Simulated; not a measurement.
# Collinear magnetic orders of 1 ML Cr on Pd(001), 2 substrate layers, part 2 of 2

Aim: find out whether 1 ML Cr on Pd(001), 2 substrate layers carries moments, and which collinear order costs least.

Plane-wave spin-polarised DFT; first run at PBEsol; each input names its own settings.

So far, largest site moment (μB): step 4 (start 1: ferro +) 3.32.

### Step 5. Order 2, typed as antiferro q=(1/2,1/2,0) +−

Level of this step: PBEsol; plane-wave spin-polarised DFT, collinear, PAW, self-consistent single point; PAW set soft_1.

Wavevectors q are in fractions of the reciprocal vectors of the first cell as typed.

Opposed moments come next; the k mesh has the same density, so that energies compare.

This order needs a doubled cell of 6 atoms.

Input file input.yaml:

```yaml
crystal:
  lattice:
    - [5.505534, 0.0, 0.0]
    - [2.752767, 2.752767, 0.0]
    - [0.0, 0.0, 17.754126]
  atoms:
    - { symbol: Pd, position: [0.0, 0.0, 0.39585517] }
    - { symbol: Pd, position: [0.5, 0.0, 0.39585517] }
    - { symbol: Pd, position: [0.0, 0.5, 0.50638795] }
    - { symbol: Pd, position: [0.5, 0.5, 0.50638795] }
    - { symbol: Cr, position: [0.0, 0.0, 0.60166788], spin: 2.5 }
    - { symbol: Cr, position: [0.5, 0.0, 0.60166788], spin: -2.5 }
magnetization:
  spin_polarized: true
kpoints:
  mp_grid: { grid: [8, 16, 1] }
hamiltonian:
  xc: pbesol
  pseudopotentials: { kind: paw, paw: { folder: soft_1 }, xc_functional: pbe }
scf:
  occupations: { method: fermi_dirac, width: 0.05 }
  lower_state_search: "off"
checkpoint:
  write: ground.run
  compress: false
  write_wavefunctions: false
  write_every: 100000
output:
  write_density: true
  write_potential: true
  elf: true
  volumetric_format: npy
```

Started as:

```console
dft run input.yaml --threads 4 --pin off --max-ram 8192MiB --backend cpu --events-out ev --progress --plain --runs-dir out
```

Numbers of over 12 decimals in the logs are rounded to 6 here.

What it wrote:

```text
[...]
Crystal: 6 atoms, lattice volume = 269.072 Å³
Basis set: ecut = 420 eV, 5275 PW (Γ)
Bands: 63, of which v1, the nominal top of the filled ones, is band 50 counted from 1 (49 counted from 0)
Symmetry: 8 space group operations
[...]
k-points: 25 of 128
[...]
Starting moments: Σ|m| = 5 μB on 2 of 6 sites
Starting magnetic order: antiferromagnet; a translation exchanges its spin sublattices: spin-degenerate at every k-point
[...]
SCF iter   1: F=—  HF=-34329.256533 eV  |F-HF|=—  |Δ(HF+E_count)|=         —  Δρ=6.84e-2 (↑6.84e-2 ↓6.84e-2)  dr2=1.76e2  dr2_m=3.14e-1  M=0.000 μB ∫|m|=5.466 μB  β_m=1.00  ethr=3.10e-3  ⟨swp⟩=8.4  Hψ=6826  notcnv=0  defer=5
[...]
SCF iter  15: F=-34320.503860 eV  HF=-34320.503860 eV  |F-HF|=3.74e-8  |Δ(HF+E_count)|=   1.19e-6  Δρ=1.92e-6 (↑1.92e-6 ↓1.91e-6)  dr2=4.18e-8  dr2_m=2.67e-9  M=0.000 μB ∫|m|=7.069 μB  ethr=1.00e-10  ⟨swp⟩=12.6  Hψ=4952  notcnv=0
SCF 1 converged in 15 iterations: F = -34320.503860 eV  dr2 = 4.18e-8
[...]
WARN: The output density's exchange-correlation potential varies sharply where the density is thin. Do not read a vacuum level from v_tot or v_xc, or from such a field of the output density. On a cell that repeats whose density bears no net charge and no dipole along the vacuum's axis use v_es (v_loc + v_h of the components); under efield.dipole_correction with no amplitude use v_es + v_field, which holds any externa [...]
SCF converged after 15 iterations
Magnetization: 0.0000 μB (50.0000 up, 50.0000 down)
Absolute magnetization: 7.1098 μB (∫|ρ↑−ρ↓|, with the PAW one-centre terms)
[...]
Per-site moments (μB) at R_I (Å): [(0.0053508, 1.1355163875), (-0.0053508, 1.1355163875), (-3.4068715988818147e-16, 1.063771), (2.489109018251616e-16, 1.063771), (3.084355, 1.063771), (-3.084355, 1.063771)]
Free energy (F): -34320.503860 eV
[...]
Internal energy: -34320.433272 eV  (E = F + TS)
E sigma→0 (E₀):  -34320.468566 eV
Entropy (-TS):   -0.070588 eV (-11.765 meV/atom)
Fermi energy:    2.735990 eV
[...]
--- Band table (eV; the first three rows and the last of 50) ---
  k-point 0 ↑: bands = [... 46 lower, 2.6537, 2.6894, 2.7497, 2.7497, 3.0278, 3.4588, 4.7985, 5.1030, ... 9 higher]
  k-point 1 ↑: bands = [... 46 lower, 2.5707, 2.5918, 2.6715, 2.7902, 3.1585, 3.3106, 4.7403, 5.0376, ... 9 higher]
  k-point 2 ↑: bands = [... 46 lower, 2.4227, 2.4449, 2.5770, 2.7579, 2.9165, 3.4375, 4.7409, 4.9166, ... 9 higher]
  k-point 24 ↓: bands = [... 46 lower, 2.0321, 2.1324, 2.1836, 2.3812, 2.7791, 3.2332, 3.2504, 4.4577, ... 9 higher]
```

Run time: 15 s. Hardware: 4 threads of Arm Neoverse V2, shared host; peak memory 1.2 GiB.

Site moment by atom:

```
atom  site moment (μB)
 Pd1              0.01
 Pd2             -0.01
 Pd3              0.00
 Pd4              0.00
 Cr5              3.08
 Cr6             -3.08
```

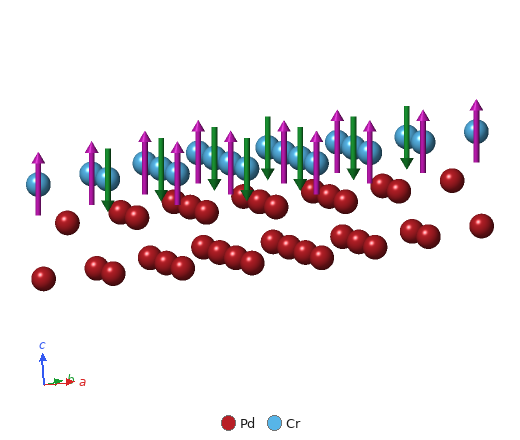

Site moment as arrows, the longest 3.08 μB. Up and down stand for the sign. Arrows give size and sign along the axis of quantisation, drawn up and down the page. The two directions have two colours. 2×3×1 cells are drawn. Some periodic images of atoms are drawn too.

The run ends antiferromagnetic, with moments up to 3.08 μB, 96.5 meV an atom below the first run in free energy.

### Step 6. Order 3, typed as antiferro q=(0,1/2,0) +−

A self-consistent run from these starting moments shows which magnetic state they lead to.

The cell is doubled to 6 atoms to hold this order.

This run holds the same structure in another cell (a 5.506 → 2.753 Å, b 3.893 → 5.506 Å, γ 45.0 → 90.0°).

input.yaml, the sections that differ from step 5:

```yaml
crystal:
  lattice:
    - [2.752767, 0.0, 0.0]
    - [0.0, 5.505534, 0.0]
    - [0.0, 0.0, 17.754126]
  atoms:
    - { symbol: Pd, position: [0.0, 0.0, 0.39585517] }
    - { symbol: Pd, position: [0.0, 0.5, 0.39585517] }
    - { symbol: Pd, position: [0.5, 0.25, 0.50638795] }
    - { symbol: Pd, position: [0.5, 0.75, 0.50638795] }
    - { symbol: Cr, position: [0.0, 0.0, 0.60166788], spin: 2.5 }
    - { symbol: Cr, position: [0.0, 0.5, 0.60166788], spin: -2.5 }
kpoints:
  mp_grid: { grid: [16, 8, 1] }
# magnetization, hamiltonian, scf, checkpoint: as in step 5
# output: removed
```

What it wrote:

```text
[...]
Crystal: 6 atoms, lattice volume = 269.072 Å³
Basis set: ecut = 420 eV, 5269 PW (Γ)
Bands: 63, of which v1, the nominal top of the filled ones, is band 50 counted from 1 (49 counted from 0)
Symmetry: 4 space group operations
[...]
k-points: 45 of 128
[...]
Starting moments: Σ|m| = 5 μB on 2 of 6 sites
[...]
Per-site moments (μB) at R_I (Å): [(0.102618, 1.1355163875), (-0.102618, 1.1355163875), (1.130165091879279e-16, 1.063771), (2.11429217453126e-17, 1.063771), (3.174122, 1.063771), (-3.174122, 1.063771)]
Free energy (F): -34320.428998 eV
[...]
Internal energy: -34320.360435 eV  (E = F + TS)
E sigma→0 (E₀):  -34320.394716 eV
Entropy (-TS):   -0.068563 eV (-11.427 meV/atom)
Fermi energy:    2.731547 eV
[...]
[key lines of the parts left out:]
SCF converged after 15 iterations
Magnetization: 0.0000 μB (50.0000 up, 50.0000 down)
```

Elapsed: 16 s, on 4 threads; peak memory 1.2 GiB.

Site moment by atom:

```
atom  site moment (μB)
 Pd1              0.10
 Pd2             -0.10
 Pd3              0.00
 Pd4              0.00
 Cr5              3.17
 Cr6             -3.17
```

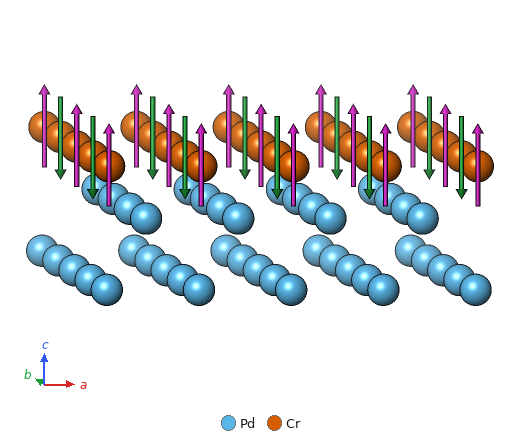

Site moment as arrows, the longest 3.17 μB. Up and down stand for the sign. Arrows give size and sign along the axis of quantisation, drawn up and down the page. The two directions have two colours. 4×2×1 cells are drawn. Some periodic images of atoms are drawn too.

The run ends antiferromagnetic, with moments up to 3.17 μB, 84.0 meV an atom below the first run in free energy.

### Step 7. Ranking

Lowest of the starts tried; no proof of the ground state. Ranking, by row:

```
               typed order        final state  order kept  energy over the lowest (meV an atom)  energy (meV a magnetic atom)  largest moment (μB)  net moment (μB a cell)  atoms
antiferro q=(1/2,1/2,0) +-  antiferromagnetic         yes                                     0                             0                3.084                       0      6
  antiferro q=(0,1/2,0) +-  antiferromagnetic         yes                                 12.48                         37.43                3.174                       0      6
                   ferro +      ferromagnetic         yes                                 96.49                         289.5                3.322                   4.074      3
```

### Step 8. Against a Heisenberg model

Couplings from a run on the lowest state (constrained moments), the nearest shells, then any above a tenth of the largest J:

```
 pair  distance (Å)  mean J (meV)  range within the shell (meV)
Cr–Cr          2.75         -26.7                             0
Cr–Cr          3.89         -14.7                             0
Cr–Cr          5.51          3.19                             0
Cr–Cr          6.16          1.74                             0
Cr–Cr          7.79          1.89                             0
```

With E = −Σ J e·e over ordered pairs, summed pair by pair out to 8.26 Å, the orders cost (meV a magnetic atom):

```
               typed order  self-consistent  from the couplings
antiferro q=(1/2,1/2,0) +-              0.0                 0.0
  antiferro q=(0,1/2,0) +-             37.4               -25.1
                   ferro +            289.5               184.6
```

### Step 9. What came out

| Quantity | Value |
| --- | --- |
| lowest state found | antiferromagnetic (typed antiferro q=(1/2,1/2,0) +−) |
| largest site moment in that state | 3.08 μB |
| net moment a cell in that state | 0 μB |
| next state | antiferromagnetic, 37.4 meV a magnetic atom higher |

In words: Of the runs that finished, the antiferromagnetic state from the start «antiferro q=(1/2,1/2,0) +−» lies lowest, with moments up to 3.08 μB, 37 meV a magnetic atom below the next, another antiferromagnetic state. A coupling run on the lowest state with moments reads a negative rotation (-32 meV a cell at q = (0.00, -0.50, 0.00) of its cell, a point of a coarse mesh), so another order, collinear or not, may lie lower; for orders in the ranking the self-consistent energies outweigh this reading. The couplings rank the orders otherwise than the self-consistent runs; why was not tested.

Caveats: Only free energies at a smearing of 0.05 eV are compared; with states at the Fermi level the differences shift at zero width. Only 3 distinct collinear end states were compared; further patterns, canted and longer-period orders are not in the ranking. The program's own search for lower states was off in the run that this rests on.

[Logs and program files are shortened in this print: banners, set-up blocks, solver, clock and traceback lines can be left out without a mark of their own.]

[Logs are printed without paths, hosts, clocks, repeated set-up lines and the standing remarks that a program may print on its own settings, such as how far it seeks lower states.]

[Hosts, paths, dates, database ids (printed as entryN), source tags and the programs' standing remarks are cut or masked in the printed files.]

[Where a cell is said to come from a database of computed structures, the database is the Materials Project.]
